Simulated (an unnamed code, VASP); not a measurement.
# AlNF2 (F-AlN-F chair monolayer): VASP beside the unnamed code

One calculation is typed for both programs; each brings its own data sets and cutoff. How far apart do they land? The cell is taken from a series of runs on this material, whose earlier steps may have relaxed or scaled it; both programs get it as it stands.

Main program and level: unnamed code; plane waves, with VASP 6.6.1 beside it; single point at PBEsol with D3(BJ).

**1. Set-up**

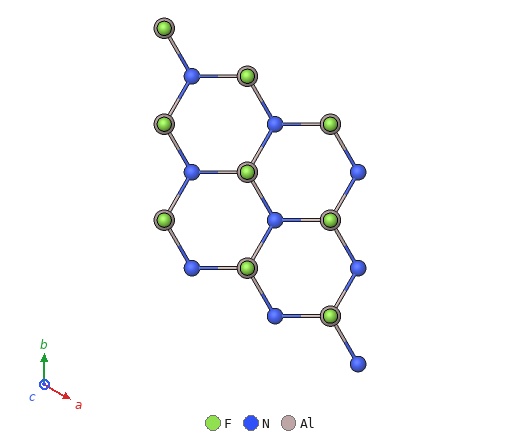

The starting structure, seen from above (fluorine green, nitrogen blue, aluminium light grey). 3×3×1 cells are drawn.

The cell holds 4 atoms: 2 F, 1 N and 1 Al. Cell: a = 3.168 Å, b = 3.168 Å, c = 38.400 Å, α = 90.0°, β = 90.0°, γ = 120.0°. Vacuum lies along c.

**2. The unnamed code: relaxation, PBEsol with D3(BJ)**

The unnamed code runs on its default PAW (the set named soft_2) files.

This run makes the geometry at which the two programs are then compared.

input.yaml

```yaml
crystal:
  lattice:
    - [3.168, 0.0, 0.0]
    - [-1.584, 2.7435684792, 0.0]
    - [0.0, 0.0, 38.3999999991]
  atoms:
    - { symbol: F, position: [0.6666666667, 0.3333333333, 0.4518229167] }
    - { symbol: "N", position: [0.6666666667, 0.3333333333, 0.48515625] }
    - { symbol: Al, position: [0.3333333333, 0.6666666667, 0.5018229167] }
    - { symbol: F, position: [0.3333333333, 0.6666666667, 0.5481770833] }
  periodic: [true, true, false]
kpoints:
  mp_grid: { grid: [12, 12, 1] }
hamiltonian:
  xc: pbesol
  dispersion: d3bj
scf:
  occupations: { method: fermi_dirac, width: 0.05 }
  convergence: { dr2_threshold: 1.0e-09 }
relax:
  f_tol: 0.004
  max_steps: 90
  cell: {}
output:
  write_potential: true
  write_density: true
  volumetric_format: npy
```

On the command line:

```sh
$ dft run input.yaml --threads 4 --pin off --max-ram 6144MiB --backend cpu --events-out ev --progress --plain --runs-dir out
```

Numbers of over 12 decimals in the logs are rounded to 6 here.

The program printed:

```text
Warning: relax.cell: scf.convergence.dr2_threshold = 1e-9 eV is looser than the 2.13117374475e-10 eV advised for a relaxation that steers and ends on the stress (1e-10 eV for each atom of the cell: 4, times the square of relax.cell.stress_2d_tol = 0.05 N/m over 13.7 Å (the atoms' height at the walk's start and 5 Å past either face), 3.650e-2 GPa, over a crystal's default 0.05). What an SCF threshold leaves in a stress goes as its square root, and in the free energy as the threshold itself, and one threshold admits the most on a small cell: [figures from the program's tests cut] Set scf.convergence.dr2_threshold to 2.13117374475e-10 eV or tighter. [rest of the remark cut]
Engine: dft, aarch64-unknown-linux-gnu
Pseudopotentials: kind: paw
Pseudopotential: F, paw, valence charge 7, recommended cutoff 420 eV (normal), F.paw
Pseudopotential: N, paw, valence charge 5, recommended cutoff 420 eV (normal), N.paw
Pseudopotential: Al, paw, valence charge 3, recommended cutoff 420 eV (normal), Al.paw
Functional definition: PBEsol
  exchange = pbesol_x
  correlation = pbesol_c
Crystal: 4 atoms, lattice volume = 333.758 Å³
Basis set: ecut = 420 eV, 6465 PW (Γ), exchange–correlation on 48×48×540 points (8 copies of the dense FFT grid, shifted against one another)
Bands: 15, of which v1, the nominal top of the filled ones, is band 11 counted from 1 (10 counted from 0)
Symmetry: 6 space group operations
Space group: P3m1 (ITA 156), of the structure as read, at distance tolerance 6.9e-5 Å
k-points: 19 of 144 (time reversal used)
Non-local potential: F, projectors of the file, l = 0: 2, l = 1: 2, l = 2: 1
Non-local potential: N, projectors of the file, l = 0: 2, l = 1: 2, l = 2: 1
Non-local potential: Al, projectors of the file, l = 0: 2, l = 1: 2, l = 2: 1
PAW form: soft (Blöchl's): semilocal exchange-correlation on the pseudo side does not see the compensation charge
PAW frozen core: F, regenerated for the run's functional, and the local potential with it (the file was generated under x = pbe(κ = 0.804, μ = 0.219515), c = pbe(β = 0.066725))
PAW frozen core: N, regenerated for the run's functional, and the local potential with it (the file was generated under x = pbe(κ = 0.804, μ = 0.219515), c = pbe(β = 0.066725))
PAW frozen core: Al, regenerated for the run's functional, and the local potential with it (the file was generated under x = pbe(κ = 0.804, μ = 0.219515), c = pbe(β = 0.066725))
PAW one-centre angular grid: F, 110 points (default); XC on 64 Gauss nodes
PAW one-centre angular grid: N, 110 points (default); XC on 64 Gauss nodes
PAW one-centre angular grid: Al, 110 points (default); XC on 64 Gauss nodes
Initial density: superposition of atomic densities (neutral atoms: chi_scale 0, normalization atom), corrected by the library's trained network
Initial wavefunctions: pseudopotential atomic-orbital guess
Functional: x = pbesol(κ = 0.804, μ = 0.123457), c = pbesol(β = 0.046)
SCF iter   1: F=—  HF=-2503.683756 eV  |F-HF|=—  |Δ(HF+E_count)|=         —  Δρ=6.10e-3  dr2=2.47e-1  ethr=1.77e-3  ⟨swp⟩=12.2  Hψ=2615  notcnv=0
preconditioner: auto → Resta (q_TF=auto, 1.734 Å⁻¹)  ε∞=1.5  [insulator: Δε(μ)=2.228 eV  Ē_g=12.673 eV  σ=0.050 eV  W_gap=1.00  n_scr=20 (ndim 8)  ℏωp=9.1 eV  f_vac=0.830  D(μ)=0.00/eV (n_scr^D=0)  ε∞_Penn≈1.5  vacuum switching on, ρ_ref=1.2e-2 e/Å³]
SCF iter   2: F=—  HF=-2503.643316 eV  |F-HF|=—  |Δ(HF+E_count)|=   4.04e-2  Δρ=6.16e-3  dr2=9.61e-2  ethr=1.12e-3  ⟨swp⟩=4.3  Hψ=780  notcnv=0
SCF iter   3: F=—  HF=-2503.622725 eV  |F-HF|=—  |Δ(HF+E_count)|=   2.06e-2  Δρ=1.48e-3  dr2=4.02e-3  ethr=4.37e-4  ⟨swp⟩=4.1  Hψ=788  notcnv=0
SCF iter   4: F=—  HF=-2503.622818 eV  |F-HF|=—  |Δ(HF+E_count)|=   9.37e-5  Δρ=6.03e-4  dr2=7.99e-4  ethr=1.83e-5  ⟨swp⟩=3.4  Hψ=656  notcnv=0
SCF iter   5: F=—  HF=-2503.622988 eV  |F-HF|=—  |Δ(HF+E_count)|=   1.69e-4  Δρ=2.25e-4  dr2=9.36e-5  ethr=3.63e-6  ⟨swp⟩=3.2  Hψ=653  notcnv=0
SCF iter   6: F=—  HF=-2503.623169 eV  |F-HF|=—  |Δ(HF+E_count)|=   1.81e-4  Δρ=4.09e-5  dr2=4.72e-6  ethr=4.25e-7  ⟨swp⟩=3.3  Hψ=641  notcnv=0
SCF iter   7: F=—  HF=-2503.623173 eV  |F-HF|=—  |Δ(HF+E_count)|=   4.64e-6  Δρ=1.36e-5  dr2=4.00e-7  ethr=2.15e-8  ⟨swp⟩=2.6  Hψ=644  notcnv=0
SCF iter   8: F=—  HF=-2503.623126 eV  |F-HF|=—  |Δ(HF+E_count)|=   4.68e-5  Δρ=5.74e-6  dr2=9.23e-8  ethr=1.82e-9  ⟨swp⟩=3.4  Hψ=641  notcnv=0
[...]
SCF iter   2: F=—  HF=-2504.493974 eV  |F-HF|=—  |Δ(HF+E_count)|=   1.60e-4  Δρ=8.62e-5  dr2=2.02e-5  ethr=1.49e-7  ⟨swp⟩=2.2  Hψ=457  notcnv=0
SCF iter   3: F=—  HF=-2504.493972 eV  |F-HF|=—  |Δ(HF+E_count)|=   1.58e-6  Δρ=4.10e-5  dr2=2.04e-6  ethr=9.18e-8  ⟨swp⟩=2.6  Hψ=510  notcnv=0
[...]
SCF 6 converged in 6 iterations: F = -2504.493919 eV  dr2 = 9.20e-10
relax step   6: F+E_penalty+E_count = -2504.49391919 eV  Δ(F+E_penalty+E_count) = -4.960e-4 eV  max|allowed force component| = 3.106e-3 eV/Å  Δτ_max = 0.0006 Å  P = -0.020 N/m  Ω = 335.420 Å³  energy of the carried Pulay correction = -1.364e-3 eV  fix = [c, alpha, beta]  reactions: c -0.000 N/m  (6 SCF iters, accepted)
Initial wavefunctions: pseudopotential atomic-orbital guess (no wavefunctions were taken with the density)
[...]
SCF iter   1: F=—  HF=-2504.494667 eV  |F-HF|=—  |Δ(HF+E_count)|=         —  Δρ=4.00e-5  dr2=3.72e-7  ethr=2.42e-7  ⟨swp⟩=5.5  Hψ=4062  notcnv=0
preconditioner: auto → Resta (q_TF=auto, 1.733 Å⁻¹)  ε∞=1.5  [insulator: Δε(μ)=3.357 eV  Ē_g=13.328 eV  σ=0.050 eV  W_gap=1.00  n_scr=20 (ndim 8)  ℏωp=9.1 eV  f_vac=0.833  D(μ)=0.00/eV (n_scr^D=0)  ε∞_Penn≈1.5  vacuum switching on, ρ_ref=1.3e-2 e/Å³]
SCF iter   2: F=—  HF=-2504.495132 eV  |F-HF|=—  |Δ(HF+E_count)|=   4.66e-4  Δρ=1.92e-5  dr2=1.01e-7  ethr=1.69e-9  ⟨swp⟩=3.3  Hψ=669  notcnv=0
SCF iter   3: F=—  HF=-2504.495308 eV  |F-HF|=—  |Δ(HF+E_count)|=   1.76e-4  Δρ=8.01e-6  dr2=8.71e-8  ethr=4.60e-10  ⟨swp⟩=3.7  Hψ=709  notcnv=0
SCF iter   4: F=—  HF=-2504.495347 eV  |F-HF|=—  |Δ(HF+E_count)|=   3.83e-5  Δρ=2.52e-6  dr2=8.93e-9  ethr=3.96e-10  ⟨swp⟩=2.1  Hψ=461  notcnv=0
iter 5 met the thresholds in force, and the SCF goes on: an eigenvalue changes by 9.86 meV, over its tolerance of 1.07 meV (output.eigenvalues, Limitations)
SCF iter   5: F=-2504.495357 eV  HF=-2504.495356 eV  |F-HF|=1.01e-6  |Δ(HF+E_count)|=   9.65e-6  Δρ=4.57e-7  dr2=2.02e-10  ethr=4.55e-12  ⟨swp⟩=15.8  Hψ=2835  notcnv=0
iter 6 met the thresholds in force, and the SCF goes on: an eigenvalue changes by 8.17 meV, over its tolerance of 1.03 meV (output.eigenvalues, Limitations)
SCF iter   6: F=-2504.495357 eV  HF=-2504.495357 eV  |F-HF|=8.92e-8  |Δ(HF+E_count)|=   9.23e-7  Δρ=1.48e-7  dr2=5.14e-11  ethr=1.00e-12  ⟨swp⟩=9.7  Hψ=2143  notcnv=0
Mixer restart at iter 6: flushing history
SCF iter   7: F=-2504.495357 eV  HF=-2504.495357 eV  |F-HF|=3.40e-10  |Δ(HF+E_count)|=   8.93e-8  Δρ=3.48e-7  dr2=3.48e-10  ethr=1.00e-12  ⟨swp⟩=8.7  Hψ=2062  notcnv=0
SCF 7 converged in 7 iterations: F = -2504.495357 eV  dr2 = 3.48e-10
relax step   7: F+E_penalty+E_count = -2504.49535736 eV  Δ(F+E_penalty+E_count) = -1.438e-3 eV  max|allowed force component| = 3.238e-3 eV/Å  Δτ_max = 0.0000 Å  P = +0.005 N/m  Ω = 335.420 Å³  fix = [c, alpha, beta]  reactions: c +0.000 N/m  stress off target by 5.45e-3 N/m on what of the cell is left free  SCF on the basis re-selected at this cell (its energy is not comparable with the rows above)  (7 SCF iters)
basis re-selected at this cell: Δ(F+E_penalty+E_count) = -1.438e-3 eV, ΔP = +0.026 N/m vs the last step (what re-selecting the basis moved, of the pressure what is left beyond the Pulay correction that the steps carried, after the strain that the cell walked since its last selection, with what the two solves' SCF thresholds leave and, on support functions, any second-order correction that the steps lacked; it is no m [...]
WARN: The output density's exchange-correlation potential varies sharply where the density is thin. Do not read a vacuum level from v_tot or v_xc, or from such a field of the output density. On a cell that repeats whose density bears no net charge and no dipole along the vacuum's axis use v_es (v_loc + v_h of the components); under efield.dipole_correction with no amplitude use v_es + v_field, which holds any externa [...]
SCF converged after 7 iterations
an eigenvalue changed by more than its tolerance at an iteration that met the thresholds in force, so the SCF went on 2 times, its first undamped step at iteration 6: the last check found none over its tolerance
Free energy (F): -2504.495357 eV
Harris-Foulkes:  -2504.495357 eV  (|F-HF|=3.40e-10)
Internal energy: -2504.495357 eV  (E = F + TS)
E sigma→0 (E₀):  -2504.495357 eV
Fermi energy:    -7.594929 eV
--- Per-component energies (eV) ---
  E_band       = -364.397042
  E_kinetic    = 565.413323
  E_local      = -40888.805775  (includes V_loc(G=0)·N_el)
  E_nonlocal   = 203.477610
  E_hartree    = 20107.552308
  E_xc         = -254.835186
  E_vxc        = -306.013305  (∫ρ·V_xc dr)
  E_paw        = -963.941193  (= ΣΔE_a)
  E_vpaw       = -153.577693  (= ΣTr[D̂ρ^β])
  E_aug_tail   = 0.004126  (compensation charges beyond the density's cutoff)
  E_ewald      = 18726.723643
  E_disp       = -0.216336  (pairwise vdW)
  E_core_change = 0.132123  (= ΣΔE_core)
  E_smearing   = -0.000000  (= −TS)
  E_closure    = -0.000000  (closes the sum)
  Σ components = -2504.495357   (vs F -2504.495357, Δ=0.00e0)
--- Forces (eV/Å), atoms counted from 1 ---
  atom   1  F     -0.00000000     0.00000000    -0.00322618
  atom   2  N      0.00000000     0.00000000     0.00022839
  atom   3  Al    -0.00000000    -0.00000000     0.00138943
  atom   4  F     -0.00000000    -0.00000000     0.00165455
  max |Σ_I F_I| component: 4.62e-5 eV/Å
--- 2D stress c σ (N/m, compression-positive) ---
        0.005448       0.000000      -0.000000
       -0.000000       0.005448      -0.000000
       -0.000000      -0.000000       0.000000
  P = ½ c Tr σ = 0.0054 N/m
--- Band table (eV; the first three rows and the last of 19) ---
  k-point 0: bands = [... 7 lower, -10.1478, -10.1478, -9.3197, -9.3197, -5.9625, -4.0952, -1.5322, -1.1128]
  k-point 1: bands = [... 7 lower, -10.2468, -10.1761, -9.5113, -9.3437, -5.8228, -3.8208, -1.3946, -0.9748]
  k-point 2: bands = [... 7 lower, -10.5096, -10.2520, -9.9218, -9.4056, -5.4971, -3.1585, -0.9861, -0.5634]
  k-point 18: bands = [... 7 lower, -11.5467, -10.8147, -10.5489, -10.3305, -4.1968, -1.0587, 0.5012, 2.3946]
--- Relaxed structure (6 steps of the walk, 6 accepted, 1 SCFs on fresh bases) ---
  F+E_penalty+E_count = -2504.49535736 eV   max|allowed force component| = 3.238e-3 eV/Å   (the final SCF, on the basis selected at the relaxed cell)
  cell:  # Å, volume = 335.4198 Å³
    - [3.175875, 0.0, 0]
    - [-1.587938, 2.750389, 0]
    - [0, 0, 38.3999999991]
  atoms:
    - { symbol: F, position: [0.666667, 0.333333, 0.450076] }
    - { symbol: N, position: [0.666667, 0.333333, 0.488102] }
    - { symbol: Al, position: [0.333333, 0.666667, 0.503154] }
    - { symbol: F, position: [0.333333, 0.666667, 0.545647] }
```

It took 21 s on 4 threads of Arm Neoverse V1, shared host; peak memory 0.59 GiB.

The column dr2 measures how far the density is from self-consistency, as an energy; F and HF (Harris–Foulkes) agree once it is small.

[end of part 1 of 2]

[Lines on the potential files, build, host, timing and source positions are cut from VASP's logs without a mark.]

[Logs are printed without paths, hosts, clocks, repeated set-up lines and the standing remarks that a program may print on its own settings, such as how far it seeks lower states.]

[Hosts, paths, dates, database ids (printed as entryN), source tags and the programs' standing remarks are cut or masked in the printed files.]
